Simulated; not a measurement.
# Counting the atoms in a cell of AlGa₂N₃

AlGa₂N₃ (space group I4̄m2, No. 119); a = 3.156 Å and c = 13.341 Å. Cell and atoms were relaxed with PBEsol.

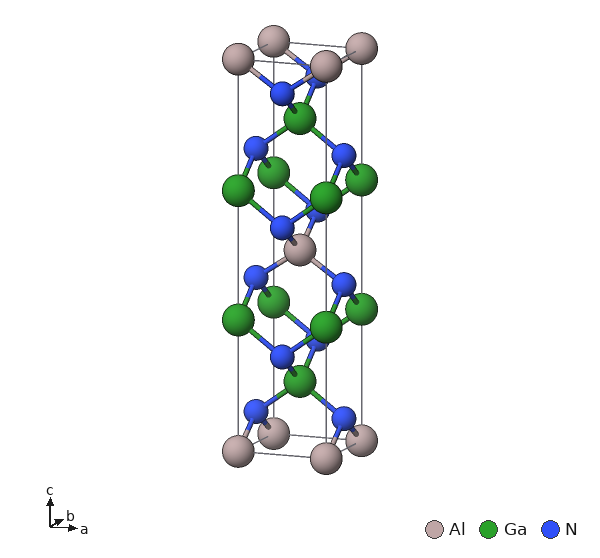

An atom on a face belongs half to this cell, one on an edge a quarter and one at a corner an eighth, since the neighbouring cells share it. That gives:

```
element        place  drawn  share of each  atoms
     Al  at a corner      8            1/8      1
     Al       inside      1              1      1
     Ga   on an edge      8            1/4      2
     Ga       inside      2              1      2
      N    on a face     12            1/2      6
```

So the cell holds 2 Al, 4 Ga and 6 N, which is two formula units of AlGa₂N₃.

Its volume is 132.84 Å³ and the atoms in it weigh 416.90 u, so the density is 416.90 × 1.6605 / 132.84 = 5.21 g/cm³.

The structure was constructed for the calculation and doesn't come from an experiment.

The run (cell relaxation, PBEsol, AlGa2N3, 6 atoms, k-mesh 8×8×8, cutoff 420 eV) took 2.8 s on 8 threads of Arm Neoverse V2, shared host.
